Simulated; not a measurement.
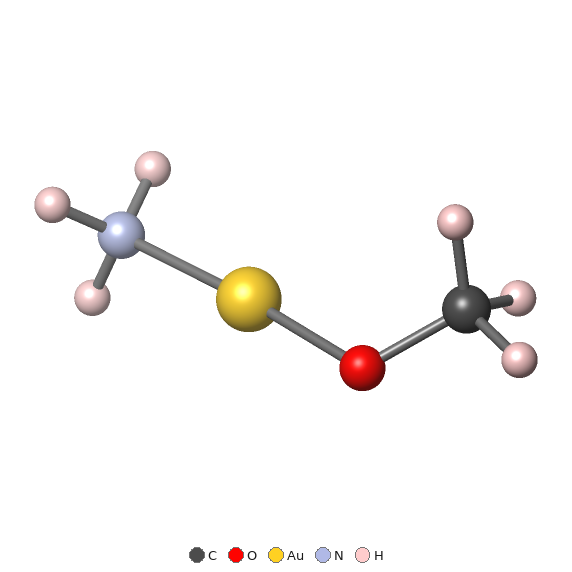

The picture shows the input geometry.

Input file:

```yaml
crystal:
  periodic: [false, false, false]
  atoms:
    - {symbol: C, position_ang: [-0.382785, 1.780871, -1.474963]}
    - {symbol: O, position_ang: [0.728810, 1.274329, -0.803927]}
    - {symbol: Au, position_ang: [0.475934, -0.284385, 0.340120]}
    - {symbol: N, position_ang: [0.333460, -1.935397, 1.583680]}
    - {symbol: H, position_ang: [-0.837910, 1.063708, -2.176299]}
    - {symbol: H, position_ang: [-1.181315, 2.130530, -0.801610]}
    - {symbol: H, position_ang: [-0.057597, 2.647911, -2.066686]}
    - {symbol: H, position_ang: [0.414339, -1.668804, 2.559602]}
    - {symbol: H, position_ang: [-0.559391, -2.401373, 1.460169]}
    - {symbol: H, position_ang: [1.066444, -2.607390, 1.379925]}
basis:
  gaussian: {orbitals: def2-SVP}
hamiltonian: {xc: {name: PBE}, dispersion: d4}
md: {timestep: 1 fs, n_steps: 50, ensemble: nvt_langevin, temperature: 1000, initial_velocities: maxwell_boltzmann, friction: 0.01, seed: 147}
```

Command:

```sh
dft run in.yaml --threads 4 --pin off --events-out ev --progress --plain --max-ram 10444MiB
```

Output (its end):

```
mean field -8357.10182378 eV, -307.1178273768 hartree, gradient 1.9e-5 eV, S^2 0.000000; 1 other end points of the search recorded, 0 dependent functions left out
the calculation of the forces begins
reference -8357.10186691 eV, -307.1178289620 hartree; 23, 23 occupied and 81, 81 virtual orbitals, 1141 factors
md step    50: t =    50.00 fs  T =   513.2 K  F+E_penalty+E_count = -8357.26225620 eV  E_kin = 0.663346 eV  (29 SCF iters, 3 dispersion substeps)
Total energy: -8357.26229933 eV, -307.1237247446 hartree
Atom 0 at    -0.377220     1.870061    -1.450727 Å, force    -2.603036     0.389516    -1.915262 eV/Å
Atom 1 at     0.672131     1.220942    -0.904256 Å, force     1.273349     0.180893     0.075381 eV/Å
Atom 2 at     0.498854    -0.253705     0.314456 Å, force    -0.945783    -1.344414     1.070619 eV/Å
Atom 3 at     0.104097    -1.936634     1.670574 Å, force     2.001389     4.661230     2.239829 eV/Å
Atom 4 at    -1.442330     1.397317    -1.543379 Å, force     1.152596    -0.344563     0.393338 eV/Å
Atom 5 at    -0.702098     2.847868    -1.015103 Å, force     0.609969     0.291857     0.335883 eV/Å
Atom 6 at    -0.170261     2.046411    -2.553218 Å, force     0.078440     0.248723     0.403264 eV/Å
Atom 7 at     0.866158    -2.017292     2.401295 Å, force    -0.968764     0.292159    -0.504812 eV/Å
Atom 8 at    -0.796209    -1.772095     2.110529 Å, force    -0.356300     0.175511     0.447542 eV/Å
Atom 9 at     0.073514    -2.782540     1.267117 Å, force    -0.241859    -4.550912    -2.545780 eV/Å
Dipole moment:    -0.331065    -1.143668     0.942659 e Å
```

The run converged.

Time and hardware: the run behind this (10 atoms in its input) took 26 s of wall time on 4 threads of Intel Xeon Platinum 8488C. The host was shared with other jobs. The program was a development build.
